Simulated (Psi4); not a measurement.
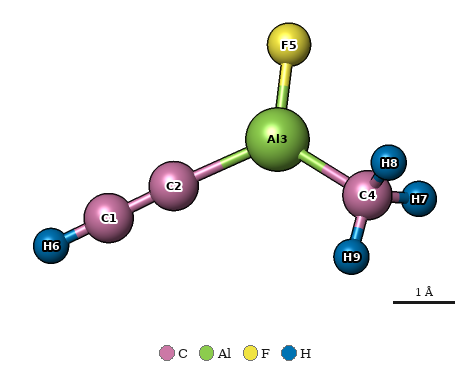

Figure 1. The structure (ball-and-stick view, seen at a tilt; atoms are numbered from 1 in the order of the input). Sticks mark near contacts. Bond lengths as drawn: Al–C 1.90 to 1.93 Å, Al–F 1.65 Å, C–C 1.21 Å and C–H 1.07 to 1.09 Å.

Run report: C3H4AlF, single-point calculation

System: C3H4AlF.
Method: TPSSh/6-311+G**, RKS (Psi4 1.11).

The geometry comes from this level: PBE0-D4/def2-TZVP.

**Log**
```
Psi4 1.11 release

   => Loading Basis Set <=

    Name: 6-311+G**
    Role: ORBITAL
    Keyword: BASIS

         ---------------------------------------------------------
                                   SCF
                              RKS Reference
                        1 Threads,   1525 MiB Core
         ---------------------------------------------------------

  ==> Geometry <==

    Molecular point group: c1
    Full point group: C1

    Geometry (in Angstrom), charge = 0, multiplicity = 1:

       Center              X                  Y                   Z               Mass
    ------------   -----------------  -----------------  -----------------  -----------------
         C           -0.188518742907     2.570521068515     0.878580000024    12.000000000000
         C           -0.097818742907     1.431921068515     0.479380000024    12.000000000000
         AL           0.003281257093    -0.377678931485    -0.092219999976    26.981538530000
         C           -0.841718742907    -1.861578931485     0.808480000024    12.000000000000
         F            0.882881257093    -0.659678931485    -1.459019999976    18.998403162730
         H           -0.264118742907     3.576821068515     1.224780000024     1.007825032230
         H           -1.562918742907    -2.356278931485     0.150780000024     1.007825032230
         H           -0.104418742907    -2.619178931485     1.090080000024     1.007825032230
         H           -1.367918742907    -1.545478931485     1.711680000024     1.007825032230

  Running in c1 symmetry.

  Rotational constants: A =      0.19873  B =      0.08573  C =      0.06056 [cm^-1]
  Rotational constants: A =   5957.84962  B =   2570.12108  C =   1815.56336 [MHz]
  Nuclear repulsion =  179.125009427369434

  Charge       = 0
  Multiplicity = 1
  Electrons    = 44
  Nalpha       = 22
  Nbeta        = 22

  ==> Algorithm <==

  SCF Algorithm Type is DF.
  DIIS enabled.
  MOM disabled.
  Fractional occupation disabled.
  Guess Type is SAD.
  Energy threshold   = 1.00e-06
  Density threshold  = 1.00e-06
  Integral threshold = 1.00e-12

  ==> Primary Basis <==

  Basis Set: 6-311+G**
    Blend: 6-311+G**
    Number of shells: 70
    Number of basis functions: 142
    Number of Cartesian functions: 147
    Spherical Harmonics?: true
    Max angular momentum: 2

  ==> DFT Potential <==

   => LibXC <=

    Version 7.1.2

   => Composite Functional: TPSSH <=

    TPSSh Hyb-GGA Exchange-Correlation Functional

    Deriv               =              1
    GGA                 =           TRUE
    Meta                =           TRUE

    Exchange Hybrid     =           TRUE
    MP2 Hybrid          =          FALSE

   => Exchange Functionals <=

    0.9000   Tao, Perdew, Staroverov & Scuseria

   => Exact (HF) Exchange <=

    0.1000               HF

   => Correlation Functionals <=

    1.0000   Tao, Perdew, Staroverov & Scuseria

   => LibXC Density Thresholds  <==

    XC_HYB_MGGA_XC_TPSSH:  1.00E-15

   => Molecular Quadrature <=

    Radial Scheme          =       TREUTLER
    Pruning Scheme         =           NONE
    Nuclear Scheme         =       TREUTLER

    Blocking Scheme        =         OCTREE
    BS radius alpha        =              1
    Pruning alpha          =              1
    Radial Points          =             75
    Spherical Points       =            302
    Total Points           =         196182
    Total Blocks           =           1511
    Max Points             =            256
    Max Functions          =            133
    Weights Tolerance      =       1.00E-15

   => Loading Basis Set <=

    Name: (6-311+G** AUX)
    Role: JKFIT
    Keyword: DF_BASIS_SCF

  ==> Integral Setup <==

  DFHelper Memory: AOs need 0.103 GiB; user supplied 0.103 GiB.
  SCF_SUBTYPE=INCORE selected. In-core MEM_DF algorithm will be used.
  Using in-core AOs.

  ==> MemDFJK: Density-Fitted J/K Matrices <==

    J tasked:                   Yes
    K tasked:                   Yes
    wK tasked:                   No
    Memory [MiB]:               105
    Algorithm:                 Core
    Schwarz Cutoff:           1E-12
    Mask sparsity (%):       6.6653
    Fitting Condition:        1E-10

   => Auxiliary Basis Set <=

  Basis Set: (6-311+G** AUX)
    Blend: HEAVY-AUG-CC-PVTZ-JKFIT
    Number of shells: 202
    Number of basis functions: 682
    Number of Cartesian functions: 844
    Spherical Harmonics?: true
    Max angular momentum: 4

  Cached 50.0% of DFT collocation blocks in 0.698 [GiB].

  Minimum eigenvalue in the overlap matrix is 9.7897768572E-06.
  Reciprocal condition number of the overlap matrix is 1.1596648339E-06.
    Using symmetric orthogonalization.

  ==> Pre-Iterations <==

  SCF Guess: Superposition of Atomic Densities via on-the-fly atomic UHF (no occupation information).

   -------------------------
    Irrep   Nso     Nmo
   -------------------------
     A        142     142
   -------------------------
    Total     142     142
   -------------------------

  ==> Iterations <==

                           Total Energy        Delta E     RMS |[F,P]|

   @DF-RKS iter SAD:  -457.92371749021913   -4.57924e+02   0.00000e+00
   @DF-RKS iter   1:  -458.46522585954222   -5.41508e-01   8.24783e-03 EDIIS/DIIS
   @DF-RKS iter   2:  -457.93720917185942    5.28017e-01   1.04375e-02 EDIIS/DIIS
   @DF-RKS iter   3:  -459.08065845384471   -1.14345e+00   1.91184e-03 EDIIS/DIIS
   @DF-RKS iter   4:  -459.09057411632119   -9.91566e-03   1.45231e-03 EDIIS/DIIS
   @DF-RKS iter   5:  -459.11015414712915   -1.95800e-02   4.84348e-04 EDIIS/DIIS
   @DF-RKS iter   6:  -459.11208907444126   -1.93493e-03   1.07073e-04 EDIIS/DIIS
   @DF-RKS iter   7:  -459.11218607484301   -9.70004e-05   1.05093e-05 DIIS
   @DF-RKS iter   8:  -459.11218654702503   -4.72182e-07   5.04713e-06 DIIS
   @DF-RKS iter   9:  -459.11218681152320   -2.64498e-07   1.07457e-06 DIIS
   @DF-RKS iter  10:  -459.11218682505455   -1.35313e-08   1.66256e-07 DIIS
  Energy and wave function converged.

  ==> Post-Iterations <==

   Electrons on quadrature grid:
      Ntotal   =   44.0000025098 ; deviation = 2.510e-06

    Orbital Energies [Eh]
    ---------------------

    Doubly Occupied:

       1A    -55.914210     2A    -24.557209     3A    -10.122934
       4A    -10.099255     5A    -10.096731     6A     -4.091672
       7A     -2.640688     8A     -2.634529     9A     -2.630843
      10A     -1.119622    11A     -0.731735    12A     -0.675511
      13A     -0.536367    14A     -0.447349    15A     -0.405895
      16A     -0.393624    17A     -0.384508    18A     -0.379910
      19A     -0.376933    20A     -0.302951    21A     -0.285983
      22A     -0.280535

    Virtual:

      23A     -0.058436    24A     -0.023510    25A     -0.014615
      26A      0.016203    27A      0.023174    28A      0.028649
      29A      0.037723    30A      0.056402    31A      0.065074
      32A      0.066379    33A      0.077095    34A      0.080507
      35A      0.090918    36A      0.097046    37A      0.100843
      38A      0.120521    39A      0.127256    40A      0.137086
      41A      0.153813    42A      0.165282    43A      0.168722
      44A      0.172666    45A      0.186482    46A      0.199787
      47A      0.219540    48A      0.240651    49A      0.255542
      50A      0.273434    51A      0.293576    52A      0.301189
      53A      0.325111    54A      0.371888    55A      0.393540
      56A      0.396590    57A      0.407476    58A      0.445488
      59A      0.477076    60A      0.503824    61A      0.510708
      62A      0.554546    63A      0.569785    64A      0.576215
      65A      0.605568    66A      0.625724    67A      0.645525
      68A      0.685378    69A      0.688544    70A      0.703628
      71A      0.717395    72A      0.763344    73A      0.775241
      74A      0.789352    75A      0.801386    76A      0.838299
      77A      0.863987    78A      0.892024    79A      0.916046
      80A      1.110720    81A      1.112520    82A      1.136624
      83A      1.166995    84A      1.171519    85A      1.181287
      86A      1.199718    87A      1.295739    88A      1.345658
      89A      1.430861    90A      1.462414    91A      1.466111
      92A      1.569596    93A      1.569972    94A      1.573379
      95A      1.592446    96A      1.656634    97A      1.663668
      98A      1.719129    99A      1.724984   100A      1.752605
     101A      1.867235   102A      2.003888   103A      2.062987
     104A      2.189659   105A      2.224339   106A      2.343021
     107A      2.368444   108A      2.443442   109A      2.468502
     110A      2.516299   111A      2.540210   112A      2.587204
     113A      2.612744   114A      2.662575   115A      2.748574
     116A      2.764517   117A      2.884709   118A      2.999866
     119A      3.019250   120A      3.159705   121A      3.255462
     122A      3.401307   123A      3.517036   124A      3.779921
     125A      3.808180   126A      3.809063   127A      3.814565
     128A      3.852983   129A      3.905094   130A      4.122535
     131A      4.674163   132A      6.344876   133A      6.399066
     134A      6.438066   135A      7.966483   136A      8.313177
     137A      8.343996   138A     23.559173   139A     24.042940
     140A     25.079384   141A     67.053795   142A    120.886669

    Final Occupation by Irrep:
              A
    DOCC [    22 ]
    NA   [    22 ]
    NB   [    22 ]

  @DF-RKS Final Energy:  -459.11218682505455

   => Energetics <=

    Nuclear Repulsion Energy =            179.1250094273694344
    One-Electron Energy =                -989.2377846451546475
    Two-Electron Energy =                 393.4487058837755740
    DFT Exchange-Correlation Energy =     -42.4481174910449610
    Empirical Dispersion Energy =           0.0000000000000000
    VV10 Nonlocal Energy =                  0.0000000000000000
    Total Energy =                       -459.1121868250545504

Computation Completed

Properties will be evaluated at   0.000000,   0.000000,   0.000000 [a0]

Properties computed using the SCF density matrix

 Multipole Moments:

 ------------------------------------------------------------------------------------
     Multipole            Electronic (a.u.)      Nuclear  (a.u.)        Total (a.u.)
 ------------------------------------------------------------------------------------

 L = 1.  Multiply by 2.5417464519 to convert [e a0] to [Debye]
 Dipole X            :          3.4858740           -3.9289762           -0.4431022
 Dipole Y            :          1.8890589           -1.7874409            0.1016181
 Dipole Z            :         -4.6996325            5.3780094            0.6783769
 Magnitude           :                                                    0.8166155

 ------------------------------------------------------------------------------------

	total time  =         36 seconds =       0.60 minutes

    Psi4 run time: 0:00:36.01
```

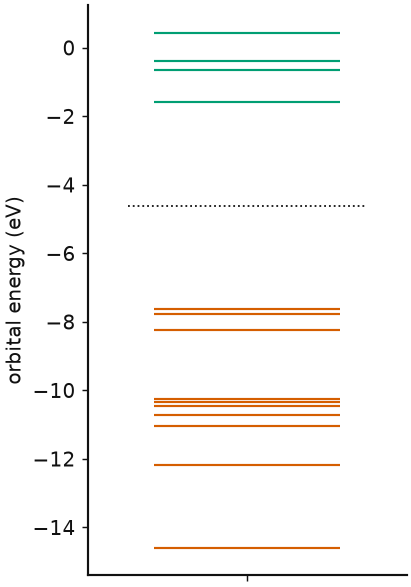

Figure 2. Orbital energies near the frontier; the dotted line parts filled from empty levels, and levels within 0.02 eV of each other stand side by side. Highest filled −7.63 eV, lowest empty −1.59 eV, 6.04 eV apart.

The run was set up as follows.

**Input file (input.dat)**
```
memory 1600 mb

molecule mol {
  C      0.214800     2.769900     0.344200
  C      0.305500     1.631300    -0.055000
  Al     0.406600    -0.178300    -0.626600
  C     -0.438400    -1.662200     0.274100
  F      1.286200    -0.460300    -1.993400
  H      0.139200     3.776200     0.690400
  H     -1.159600    -2.156900    -0.383600
  H      0.298900    -2.419800     0.555700
  H     -0.964600    -1.346100     1.177300
  units angstrom
  symmetry c1
}

set basis 6-311+G**
set scf_type df
set scf_initial_accelerator ediis

E = energy('tpssh')
```

Command:
```bash
psi4 -n 1 input.dat output.dat
```

**Results in brief**

```json
{"quantity": "outcome", "value": "converged"}
{"quantity": "total energy", "value": "−459.112187 hartree"}
{"quantity": "basis functions", "value": "142"}
{"quantity": "HOMO", "value": "−7.63 eV"}
{"quantity": "LUMO", "value": "−1.59 eV"}
{"quantity": "dipole moment", "value": "2.08 D"}
{"quantity": "hardware", "value": "1 thread of Intel Xeon @ 2.90GHz (Ice Lake), 64 GiB of memory available, shared host"}
{"quantity": "wall time", "value": "38 s"}
{"quantity": "peak memory", "value": "1 GiB"}
```
